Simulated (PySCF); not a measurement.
C4H5F3OS (SMILES FC(F)(F)O[C@H]1CCS1)

```yaml
atoms:
  - { symbol: F, position_ang: [-2.9432, 1.6683, 0.0644] }
  - { symbol: C, position_ang: [-2.2560, 0.5646, 0.3226] }
  - { symbol: F, position_ang: [-2.4927, 0.2363, 1.5993] }
  - { symbol: F, position_ang: [-2.8114, -0.4240, -0.4058] }
  - { symbol: O, position_ang: [-0.9814, 0.7642, 0.0362] }
  - { symbol: C, position_ang: [-0.0990, -0.3325, 0.2515] }
  - { symbol: C, position_ang: [1.2564, -0.0720, -0.4005] }
  - { symbol: C, position_ang: [2.1030, -0.2775, 0.8573] }
  - { symbol: S, position_ang: [0.6248, -0.4242, 1.9334] }
  - { symbol: H, position_ang: [-0.5929, -1.2677, -0.0244] }
  - { symbol: H, position_ang: [1.2936, 0.9533, -0.7640] }
  - { symbol: H, position_ang: [1.4871, -0.7498, -1.2203] }
  - { symbol: H, position_ang: [2.7337, 0.5604, 1.1400] }
  - { symbol: H, position_ang: [2.6774, -1.2000, 0.8682] }
```

Geometry: GFN2-xTB.

Computed with B3LYP/def2-SVPD, SCF density, gas phase (PySCF 2.14.0).

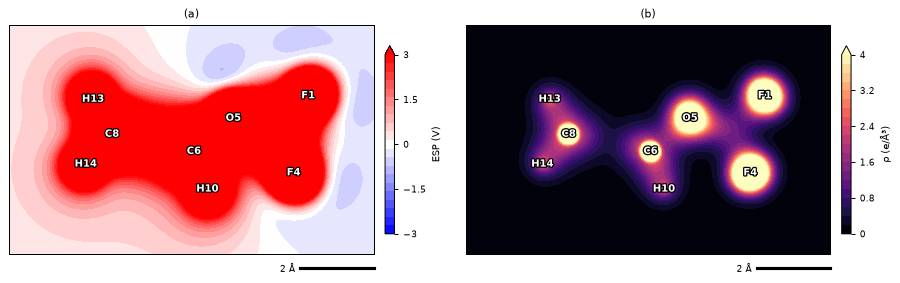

Figure 1. (a) electrostatic potential; (b) total electron density on the plane of atoms H13, C8 and H14.

### What do the fields say about this system?

- The plane passes through F, O, C and H nuclei.
- C–H (1.09 Å): ρ is about 2 e/Å³ halfway.
- C–O (1.42 Å): ρ at the midpoint is about 2 e/Å³, with its minimum of 1.6 e/Å³ about 0.5 Å from C.
- In this plane, outside the dense part of the molecule, the potential is most negative (−0.7 V) near O5.

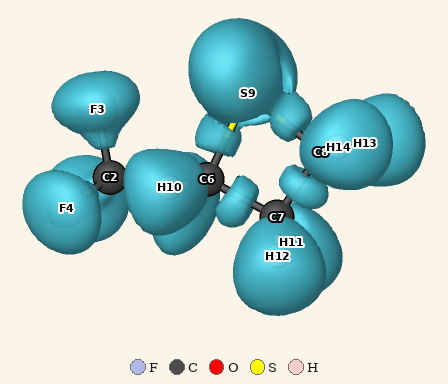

Figure 2. Isosurface of the ELF at 0.75 (cyan), seen at an oblique angle. Core shells and regions of very low density are left out.

### What do the ELF domains correspond to?

The surface consists of two regions between bonded C–C atoms (shared pairs), five regions around hydrogen nuclei, three regions on F in which the atom's valence shell and bonds are merged, one region on O in which the atom's valence shell and bonds are merged and one region on S in which the atom's valence shell and bonds are merged.


C–O (1.32 Å): the ELF peaks at about 0.90 between the atoms (a shared but strongly polarised pair). C–F (1.33 Å): the ELF peaks at about 0.85 between the atoms (a shared but strongly polarised pair).

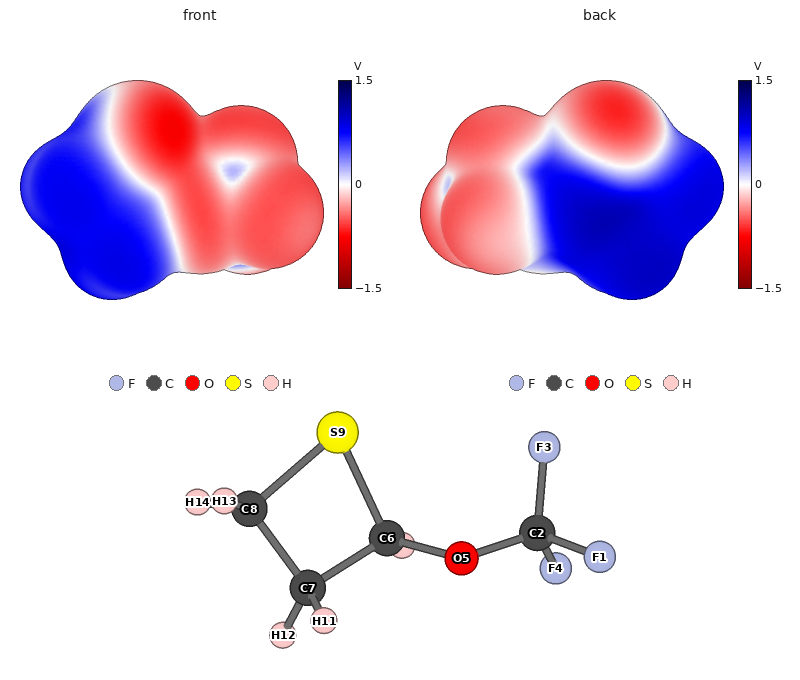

Figure 3. The electrostatic potential painted on the density surface at 0.001 e/bohr³, seen from the front and from behind; the colour scale runs from red (negative) to blue (positive). The bare structure is drawn below in the same view.

### Describe the electrostatic potential map.

The most negative region (about −0.8 V) lies over S9, the most positive (about +1.0 V) over C6, C7, H10 and H12.

### What dipole moment does the calculation give?

Its dipole moment is 3.54 D.

Cost: the TDDFT B3LYP/def2-SVPD run behind this (14 atoms in its input) took 63 s of wall time on one thread of Intel Xeon Platinum 8488C, with a peak memory of 0.95 GiB. The host was shared with other jobs, which can slow a run.
